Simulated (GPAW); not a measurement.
# Near-edge structure at the N K edge of wurtzite (GaN)₁₋ₓ(InN)ₓ at x = 0.25, part 2 of 3

What does the N K edge look like in wurtzite (GaN)₁₋ₓ(InN)ₓ at x = 0.25?

GPAW 26.7.0; X-ray absorption from dipole matrix elements to empty bands, plane-wave PAW LDA.

So far. Step 3 (The field without a hole): The mesh shows a gap of 1.09 eV. The excited electron is kept all the same, so that all members of the series, with or without a gap, are treated alike.

### 5. Spectrum with XCH, N atom 2

The holes are 5.3 Å apart. In GPAW the data set carries the hole's charge, so charge=0 means a charged cell and charge=-1 a neutral one. The excited electron is kept in the cell, where it fills the lowest empty states and screens the hole. After the field has converged, empty bands are computed with the density fixed and the dipole matrix elements are summed.

The absorber has 3 Ga at 1.99 Å and 1 In at 2.14 Å (distorted tetrahedral).

xas.py reads:

```python
import numpy as np
from ase import Atoms
from ase.parallel import parprint, paropen
from gpaw import GPAW, PW, FermiDirac, Mixer, MixerDif, setup_paths
from gpaw.test import gen
setup_paths.insert(0, '.')
gen('N', name='fch1s', xcname='LDA', corehole=(1, 0, 1), write_xml=True)
from gpaw.mpi import world
world.barrier()

atoms = Atoms('GaNInNGaNGaNGaNGaNGaNInN',
    cell=[[6.556, 0, 0],
     [0, 5.677663, 0],
     [0, 0, 5.3145]],
    scaled_positions=[[0.0048604, 0.9959135, 0.999739],
     [0.0023072, 0.3340881, 0.0990402],
     [0.0068496, 0.332908, 0.5019253],
     [0.0146742, 0.9846891, 0.6343463],
     [0.2550297, 0.5050854, 0.0014165],
     [0.2524386, 0.8336412, 0.1300411],
     [0.2557548, 0.8342755, 0.5025995],
     [0.2661809, 0.5147329, 0.6328695],
     [0.4955849, 0.0052752, 0.0014349],
     [0.4982865, 0.3337797, 0.1301004],
     [0.4951579, 0.3343255, 0.5025804],
     [0.4845318, 0.0147972, 0.6329217],
     [0.7458253, 0.4959355, 0.9997229],
     [0.7481755, 0.8341572, 0.0991467],
     [0.7439792, 0.833003, 0.5018525],
     [0.7362555, 0.484749, 0.6343451]],
    pbc=True)
atoms.calc = calc = GPAW(legacy_gpaw=True, mode=PW(500, force_complex_dtype=True), xc='LDA', setups={1: 'fch1s'},
    kpts={'size': (3, 3, 3), 'gamma': True}, occupations=FermiDirac(0.04),
    charge=-1, mixer=Mixer(0.1, 5, 50), maxiter=150,
    convergence={'density': 0.0001, 'eigenstates': 1e-6}, txt='scf.txt')
energy = atoms.get_potential_energy() + calc.get_reference_energy()
ef = calc.get_fermi_level()
out = dict(energy=energy, fermi=ef, forces=atoms.get_forces().tolist())
parprint(f'all-electron energy {energy:.4f} eV, Fermi level {ef:.4f} eV')
ev = np.array([[calc.get_eigenvalues(k, s) for k in range(len(calc.get_ibz_k_points()))] for s in range(calc.get_number_of_spins())])
out['homo'], out['lumo'], out['counts'] = ev[ev < ef].max(), ev[ev > ef].min(), sorted(set((ev < ef).sum((0, 2)).tolist()))
out['filled'] = (ev[:, 0] < ef).sum(1).tolist()

from ase.units import Ha
from gpaw.xas import dipole_matrix_elements
nb = int(calc.get_number_of_electrons() / 2) + 103
top, nb = nb, nb + 8 + nb // 12
nscf = calc.fixed_density(kpts={'size': (4, 4, 4), 'gamma': True}, nbands=nb,
    convergence={'bands': top, 'eigenstates': 5e-3}, maxiter=60, txt='nscf.txt')
cell = atoms.cell.array
ops = [cell.T @ U.T @ np.linalg.inv(cell.T) for U in nscf.wfs.kd.symmetry.op_scc]
filled = [42]  # bands filled in the ground state, by spin
E = np.arange(-6, 30, 0.1)
fwhm = np.interp(E, [4, 25], [0.9, 3.5])
Y, X, zero, highest = 0, 0, 1e9, 1e9
for spin in range(nscf.get_number_of_spins()):
    wfs = nscf.wfs
    mine = wfs.bd.get_slice()  # this rank's bands
    A = dipole_matrix_elements(wfs.setups[1])
    eps = np.zeros((wfs.kd.nibzkpts, nb))
    d = np.zeros((3, A.shape[1], wfs.kd.nibzkpts, nb), complex)
    for kpt in wfs.kpt_u:
        if kpt.s == spin and 1 in kpt.P_ani:
            eps[kpt.k, mine] = kpt.eps_n * Ha
            d[:, :, kpt.k, mine] = (kpt.weight * wfs.nspins / 2) ** 0.5 * np.inner(A, kpt.P_ani[1])
    world.sum(eps)
    world.sum(d)
    T = np.einsum('amkn,bmkn->abkn', d, d.conj()).real
    T = sum(np.einsum('ai,ijkn,bj->abkn', R, T, R) for R in ops) / len(ops)
    empty = np.ones_like(eps, bool) & (np.arange(nb) >= filled[spin])
    zero, highest = min(zero, eps[empty].min()), min(highest, eps[:, top - 1].min())
    lines = [(eps, T, empty)] if spin == 0 else lines + [(eps, T, empty)]
for eps, T, empty in lines:
    f = np.einsum('aakn->akn', T).reshape(3, -1)
    x = eps.ravel() - zero
    w = np.interp(x, E, fwhm) / 2.35482
    g = np.exp(-0.5 * ((E[:, None] - x) / w) ** 2) / (w * (2 * np.pi) ** 0.5)
    Y = Y + (f * empty.ravel()) @ g.T
    X = X + (f * ~empty.ravel()) @ g.T
out.update(E=E.round(2).tolist(), xas=Y.tolist(), xes=X.tolist(), zero=zero, valid=highest - zero, nk=len(eps), nb=nb)
for i in range(0, len(E), 10):
    parprint(f'{E[i]:7.2f}', *(f'{v:10.3e}' for v in Y[:, i]))
import json
with paropen('out.json', 'w') as f:
    json.dump(out, f)
```

Launch:

```
OMP_NUM_THREADS=1 mpirun -n 4 gpaw python xas.py
```

Numbers of over 12 decimals in the logs are rounded to 6 here.

Output:

```text
Input parameters:
  charge: -1
  convergence: {density: 0.0001,
                eigenstates: 1e-06}
  kpts: {gamma: True,
         size: (3, 3, 3)}
  maxiter: 150
  mixer: {backend: pulay,
          beta: 0.1,
          method: separate,
          nmaxold: 5,
          weight: 50}
  mode: {ecut: 500.0,
         force_complex_dtype: True,
         name: pw}
  occupations: {fixmagmom: False,
                name: fermi-dirac,
                width: 0.04}
  setups: {1: fch1s}

Initialize ...

[... PAW data sets ...]

Reference energy: -647867.172761  # eV

Spin-paired calculation

[... convergence settings ...]
Symmetries present (total): 1
  [... symmetry matrices ...]

27 k-points: 3 x 3 x 3 Monkhorst-Pack grid
14 k-points in the irreducible part of the Brillouin zone
       k-points in crystal coordinates                weights
   0:     0.00000000    0.00000000    0.00000000          1/27
   1:     0.00000000    0.00000000    0.33333333          2/27
   2:     0.00000000    0.33333333   -0.33333333          2/27
   3:     0.00000000    0.33333333    0.00000000          2/27
   4:     0.00000000    0.33333333    0.33333333          2/27
   5:     0.33333333   -0.33333333   -0.33333333          2/27
   6:     0.33333333   -0.33333333    0.00000000          2/27
   7:     0.33333333   -0.33333333    0.33333333          2/27
   8:     0.33333333    0.00000000   -0.33333333          2/27
   9:     0.33333333    0.00000000    0.00000000          2/27
          ...
  13:     0.33333333    0.33333333    0.33333333          2/27

Wave functions: Plane wave expansion
  Cutoff energy: 500.000 eV
  Number of coefficients (min, max): 5001, 5055
  Pulay-stress correction: 0.000000 eV/Ang^3 (de/decut=0.000000)
  Using FFTW library
  Wavefunction extrapolation:
    Improved wavefunction reuse through dual PAW basis

Occupation numbers: Fermi-Dirac:
  width: 0.0400  # eV

Eigensolver
   Davidson(niter=2)

Densities:
  Coarse grid: 35*30*28 grid
  Fine grid: 70*60*56 grid
  Total Charge: 0.000000

Density mixing:
  Method: separate
  Backend: pulay
  Linear mixing parameter: 0.1
  old densities: 5
  Width of damping distribution: 1.1
  Damping of long wavelength oscillations: 50

[... Hamiltonian set-up ...]
Number of atoms: 16
Number of atomic orbitals: 74
Number of bands in calculation: 55
Number of valence electrons: 85
Bands to converge: occupied

... initialized

Initializing position-dependent things.

Density initialized from atomic densities
Creating initial wave functions:
  55 bands from LCAO basis set

    Ga--------------.
   /|               |
  / |         Ga    |
 *  N               |
 |  |  NGa    NIn   |
 |In|     Ga        |
 |  |    N          |
 |  .---N------N----.
 |N/   Ga N        /
 |/               /
 *-------Ga------*

Atomic positions and initial magnetic moments

Positions:
   0 Ga     0.031865    5.654461    5.313113    ( 0.0000,  0.0000,  0.0000)
   1 N      0.015126    1.896840    0.526349    ( 0.0000,  0.0000,  0.0000)
   2 In     0.044906    1.890139    2.667482    ( 0.0000,  0.0000,  0.0000)
   3 N      0.096204    5.590733    3.371233    ( 0.0000,  0.0000,  0.0000)
   4 Ga     1.671975    2.867705    0.007528    ( 0.0000,  0.0000,  0.0000)
   5 N      1.654987    4.733134    0.691103    ( 0.0000,  0.0000,  0.0000)
   6 Ga     1.676728    4.736735    2.671065    ( 0.0000,  0.0000,  0.0000)
[...]
13 N      4.905039    4.736063    0.526915    ( 0.0000,  0.0000,  0.0000)
  14 In     4.877528    4.729510    2.667095    ( 0.0000,  0.0000,  0.0000)
  15 N      4.826891    2.752241    3.371227    ( 0.0000,  0.0000,  0.0000)

Unit cell:
           periodic     x           y           z      points  spacing
  1. axis:    yes    6.556000    0.000000    0.000000    35     0.1873
  2. axis:    yes    0.000000    5.677663    0.000000    30     0.1893
  3. axis:    yes    0.000000    0.000000    5.314500    28     0.1898

  Lengths:   6.556000   5.677663   5.314500
  Angles:   90.000000  90.000000  90.000000

Effective grid spacing dv^(1/3) = 0.1888

iter:   1  -136.858470
iter:   2  -127.960477   -1.01  -0.72
iter:   3  -118.293278   -0.36  -0.82
iter:   4  -118.129612   -1.87  -1.21
iter:   5  -118.216427   -1.68  -1.26
iter:   6  -117.948599   -1.30  -1.64
iter:   7  -117.690912   -1.85  -1.74
iter:   8  -117.669886   -3.19  -2.34
iter:   9  -117.668628c  -3.89  -2.51
iter:  10  -117.666067c  -3.91  -2.58
iter:  11  -117.665923c  -4.11  -2.93
iter:  12  -117.665539c  -4.88  -3.10
iter:  13  -117.665516c  -5.53  -3.30
iter:  14  -117.665492c  -5.45  -3.43
iter:  15  -117.665479c  -6.45c -3.92
iter:  16  -117.665478c  -7.23c -4.12c

Converged after 16 iterations.

Dipole moment: (-10.007901, 5.251902, -7.998675) |e|*Ang

Energy contributions relative to reference atoms: (reference = -647867.172761)

Kinetic:       +228.726195
Potential:     -201.378026
External:        +0.000000
XC:            -144.755563
Entropy (-ST):   -0.020534
Local:           -0.247816
SIC:             +0.000000
--------------------------
Free energy:   -117.675745
Extrapolated:  -117.665478

Showing only first 2 kpts
 Kpt  Band  Eigenvalues  Occupancy
  0    40      6.16967    2.00000
  0    41      6.23411    2.00000
  0    42      7.02951    2.00000
  0    43      9.73995    0.00000

  1    40      6.04206    2.00000
  1    41      6.08955    2.00000
  1    42      8.59596    2.00000
[...]
Fermi level: 9.18494

No gap
No difference between direct/indirect transitions

Forces in eV/Ang:
  0 Ga   -0.02602   -1.14173   -0.18046
  1 N     0.04113   -0.05152   -0.54258
  2 In   -0.03128   -0.00048    0.62457
  3 N     0.03061    0.24615    0.26656
  4 Ga    1.02166    0.56791   -0.22352
  5 N    -0.25951    0.03740    0.02126
  6 Ga    0.10062    0.09085    0.02254
[...]
13 N     0.25489    0.04289   -0.05697
 14 In   -0.07987    0.07842   -0.02576
 15 N     0.18631   -0.09921    0.25756
Scalar-relativistic atomic LDA calculation for N (Nitrogen, Z=7)
Core hole in 1s state (1s occupation: 1.0)
300 radial gridpoints.
|------------------------------------------------|
|------------------------------------------------|
[... the atom generator's iteration count ...]

Energy contributions:
-------------------------
Kinetic:      +38.530757
XC:            -4.452581
Potential:    -72.816894
-------------------------
Total:        -38.738717

state      eigenvalue         ekin         rmax
-----------------------------------------------
1s^1.0 :   -16.643762    23.347388        0.145
2s^2.0 :    -1.332146     3.154276        0.915
2p^3.0 :    -0.925852     2.958273        0.782
-----------------------------------------------
(units: Bohr and Hartree)

Generating PAW setup
Kinetic energy of the core from tauc = 23.362075
Cutoffs:
rc(s)=1.140
rc(p)=1.000
rc(d)=1.090
rc(vbar)=1.120
rc(comp)=1.090
rc(nct)=1.140

Kinetic energy of the core states: 23.347388
Charge: 1.0
Core electrons: 1.0
Valence electrons: 5.0
Pseudo-core charge: 0.003881
Shape function alpha=8.417
Pseudo-electron charge 4.904142
state    eigenvalue         norm
--------------------------------
2s(2) :    -1.332146     1.098259
*s    :    -0.332146
2p(3) :    -0.925852     0.901248
*p    :     0.074148
*d    :     0.000000
--------------------------------

Diagonalizing with gridspacing h=0.050

state   all-electron     PAW
-------------------------------
2s:      -1.332146    -1.333594
2p:      -0.925852    -0.929974
*d:                   -0.063788
*f:                   -0.013854
-------------------------------
all-electron energy -647984.8382 eV, Fermi level 9.1849 eV
[...]
27.00  8.554e-05  7.888e-05  1.074e-04
  28.00  7.785e-05  7.627e-05  1.038e-04
  29.00  6.747e-05  6.844e-05  9.368e-05
```

Run time: 69 s. Hardware: 4 MPI ranks of INTEL XEON PLATINUM 8581C at 2.30GHz (Emerald Rapids), shared host; peak memory 0.52 GiB.

The N K spectrum, N atom 2, excited-electron core hole (neutral cell) (energy from the bottom of the conduction band, which holds the excited electron; intensity scaled to a mean of 1 over the first 20 eV):

| E (eV) | isotropic | ε ∥ x | ε ∥ y | ε ∥ z |
| --- | --- | --- | --- | --- |
| -2.0 | 0.00 | 0.00 | 0.00 | 0.00 |
| -0.5 | 0.00 | 0.00 | 0.00 | 0.00 |
| 1.0 | 0.08 | 0.10 | 0.09 | 0.06 |
| 2.5 | 1.00 | 0.93 | 0.81 | 1.26 |
| 4.0 | 2.39 | 2.18 | 2.45 | 2.55 |
| 5.5 | 3.12 | 3.70 | 3.69 | 1.97 |
| 7.0 | 1.35 | 1.45 | 1.14 | 1.47 |
| 8.5 | 1.11 | 0.84 | 0.94 | 1.56 |
| 10.0 | 0.86 | 0.97 | 1.06 | 0.55 |
| 11.5 | 0.80 | 1.02 | 0.97 | 0.41 |
| 13.0 | 0.47 | 0.44 | 0.43 | 0.54 |
| 14.5 | 0.35 | 0.27 | 0.28 | 0.50 |
| 16.0 | 0.44 | 0.39 | 0.39 | 0.53 |
| 17.5 | 0.56 | 0.54 | 0.55 | 0.60 |
| 19.0 | 0.74 | 0.80 | 0.75 | 0.66 |
| 20.5 | 0.89 | 1.04 | 1.05 | 0.56 |
| 22.0 | 1.04 | 1.19 | 1.27 | 0.65 |
| 23.5 | 0.95 | 1.00 | 1.02 | 0.84 |
| 25.0 | 0.78 | 0.78 | 0.71 | 0.86 |
| 26.5 | 0.73 | 0.70 | 0.63 | 0.86 |

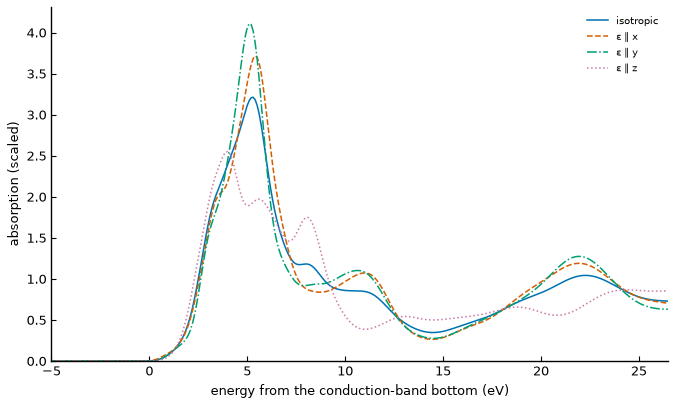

The N K edge, N atom 2, excited-electron core hole (neutral cell): main maxima at 5.3 and 22.3 eV.

Main maxima below 24 eV (height): 5.3 eV (3.21) and 22.3 eV (1.04). A K edge sees empty p states on the absorber.

The total-energy difference is 402.33 eV. One term is added: -7.76 eV, since the hole is spin-paired here and a spin-polarised one costs that much less in the free atom (computed apart). The photon energy is then 394.57 eV. The functional leaves an error in such absolute values: in the free atom LDA prices this hole 3.5 eV below PBE (computed apart), and PBE is itself good to a few eV.

### 6. Cell without a hole, the energy reference

The absorbing element, whose data set is made anew, changes for the next run, so it gets a reference energy of its own.

scf.py reads:

```python
import numpy as np
from ase import Atoms
from ase.parallel import parprint, paropen
from gpaw import GPAW, PW, FermiDirac, Mixer, MixerDif, setup_paths
from gpaw.test import gen
setup_paths.insert(0, '.')
gen('Ga', name='nch1s', xcname='LDA', corehole=(1, 0, 0), write_xml=True)
from gpaw.mpi import world
world.barrier()

atoms = Atoms('GaNInNGaNGaNGaNGaNGaNInN',
    cell=[[6.556, 0, 0],
     [0, 5.677663, 0],
     [0, 0, 5.3145]],
    scaled_positions=[[0.0048604, 0.9959135, 0.999739],
     [0.0023072, 0.3340881, 0.0990402],
     [0.0068496, 0.332908, 0.5019253],
     [0.0146742, 0.9846891, 0.6343463],
     [0.2550297, 0.5050854, 0.0014165],
     [0.2524386, 0.8336412, 0.1300411],
     [0.2557548, 0.8342755, 0.5025995],
     [0.2661809, 0.5147329, 0.6328695],
     [0.4955849, 0.0052752, 0.0014349],
     [0.4982865, 0.3337797, 0.1301004],
     [0.4951579, 0.3343255, 0.5025804],
     [0.4845318, 0.0147972, 0.6329217],
     [0.7458253, 0.4959355, 0.9997229],
     [0.7481755, 0.8341572, 0.0991467],
     [0.7439792, 0.833003, 0.5018525],
     [0.7362555, 0.484749, 0.6343451]],
    pbc=True)
atoms.calc = calc = GPAW(legacy_gpaw=True, mode=PW(500, force_complex_dtype=True), xc='LDA', setups={4: 'nch1s'},
    kpts={'size': (3, 3, 3), 'gamma': True}, occupations=FermiDirac(0.02),
    charge=0, mixer=Mixer(0.1, 5, 50), maxiter=150,
    convergence={'density': 0.0001, 'eigenstates': 1e-6}, txt='scf.txt')
energy = atoms.get_potential_energy() + calc.get_reference_energy()
ef = calc.get_fermi_level()
out = dict(energy=energy, fermi=ef, forces=atoms.get_forces().tolist())
parprint(f'all-electron energy {energy:.4f} eV, Fermi level {ef:.4f} eV')
ev = np.array([[calc.get_eigenvalues(k, s) for k in range(len(calc.get_ibz_k_points()))] for s in range(calc.get_number_of_spins())])
out['homo'], out['lumo'], out['counts'] = ev[ev < ef].max(), ev[ev > ef].min(), sorted(set((ev < ef).sum((0, 2)).tolist()))
out['filled'] = (ev[:, 0] < ef).sum(1).tolist()
import json
with paropen('out.json', 'w') as f:
    json.dump(out, f)
```

Launch:

```
OMP_NUM_THREADS=1 mpirun -n 4 gpaw python scf.py
```

Output:

```text
Input parameters:
  convergence: {density: 0.0001,
                eigenstates: 1e-06}
  kpts: {gamma: True,
         size: (3, 3, 3)}
  maxiter: 150
  mixer: {backend: pulay,
          beta: 0.1,
          method: separate,
          nmaxold: 5,
          weight: 50}
  mode: {ecut: 500.0,
         force_complex_dtype: True,
         name: pw}
  occupations: {fixmagmom: False,
                name: fermi-dirac,
[...]
4s(2) :    -0.336865     1.140380
*s    :     0.663135
4p(1) :    -0.100461     1.012264
*p    :     0.899539
*d    :     0.000000
--------------------------------

Diagonalizing with gridspacing h=0.050

state   all-electron     PAW
-------------------------------
4s:      -0.336865    -0.337024
4p:      -0.100461    -0.100552
*d:                    0.030615
*f:                    0.065359
-------------------------------
all-electron energy -648387.1713 eV, Fermi level 6.8291 eV
[key lines of the parts left out:]
Converged after 14 iterations.
Dipole moment: (-9.820435, 5.347996, -8.007368) |e|*Ang
Free energy:   -103.258272
Fermi level: 6.82912
```

It took 18 s on 4 MPI ranks; peak memory 0.29 GiB; 70 s of CPU time.

Reference energy: -648387.171 eV with the cores included.

(Part 2 of 3 ends here.)

[Banner, clock and machine lines of the logs are left out without a mark of their own.]

[Logs are printed without paths, hosts, clocks, repeated set-up lines and the standing remarks that a program may print on its own settings, such as how far it seeks lower states.]

[Hosts, paths, dates, database ids (printed as entryN), source tags and the programs' standing remarks are cut or masked in the printed files.]

[Lists of maxima count a maximum above −3 eV only where it reaches 4 % of the highest in the window and stands out from its surroundings by 2 % of it (1.5 % where it reaches 55 %); shoulders and weaker maxima are passed over, and of the rest the first, up to two pre-edge ones and the few strongest are named.]
